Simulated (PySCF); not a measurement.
Input

```
{"job": {"kind": "nmr", "xc": "PBE0", "basis": "pcSseg-1"}, "charge": 0, "multiplicity": 1}
C      2.312552     2.167799     0.219045
C      2.074245     0.999201    -0.368227
C      0.870032     0.187466    -0.293521
C      0.808105    -0.979103    -0.962219
Si    -0.736032    -2.038118    -0.877284
C     -1.751314    -0.915643     0.266608
C     -0.837421    -0.496588     1.428065
C     -0.310605     0.632476     0.522431
C     -1.627085     0.518794    -0.269021
H      3.253485     2.673568     0.083492
H      1.601733     2.671548     0.851065
H      2.853553     0.569854    -0.987952
H      1.665699    -1.287612    -1.545950
H     -1.378498    -2.188912    -2.188252
H     -0.479898    -3.343259    -0.256392
H     -2.752684    -1.254930     0.529052
H     -0.102000    -1.219120     1.780722
H     -1.392401    -0.106078     2.281135
H     -0.127687     1.588141     1.009634
H     -1.557393     0.653321    -1.348093
H     -2.395306     1.184139     0.125191
```

Run with:

```sh
OMP_NUM_THREADS=1 python probes_run.py task.json out
```

Geometry: GFN2-xTB.

Computed with PBE0/pcSseg-1, SCF density, gas phase, non-relativistic in PySCF 2.14.0.

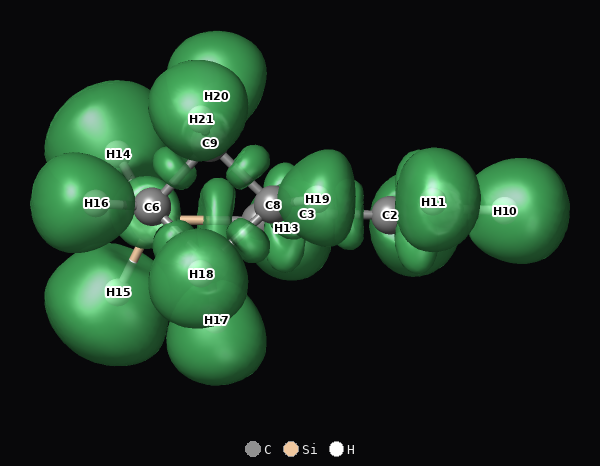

C$_{8}$H$_{12}$Si. Isosurface of the electron localisation function at 0.8 (green), seen from one side. Core shells and regions of very low density are left out.

> What do the ELF domains correspond to?

At this value the surface marks out eight regions between bonded C–C atoms (shared pairs), two regions between bonded C–Si atoms (shared pairs) and twelve regions around hydrogen nuclei.

Values along some short contacts:
C–C (1.33 Å): the ELF peaks at about 0.95 between the atoms: a short, multiple covalent bond. C–Si (1.87 Å): the ELF peaks at about 0.95 between the atoms, as expected for a covalent bond.

Time and hardware: the PBE0/pcSseg-1 NMR shielding run behind this (21 atoms in its input) needed 94 s of wall time on one thread of Arm Neoverse N1, with a peak memory of 1 GiB. The host was shared with other jobs, which can slow a run.
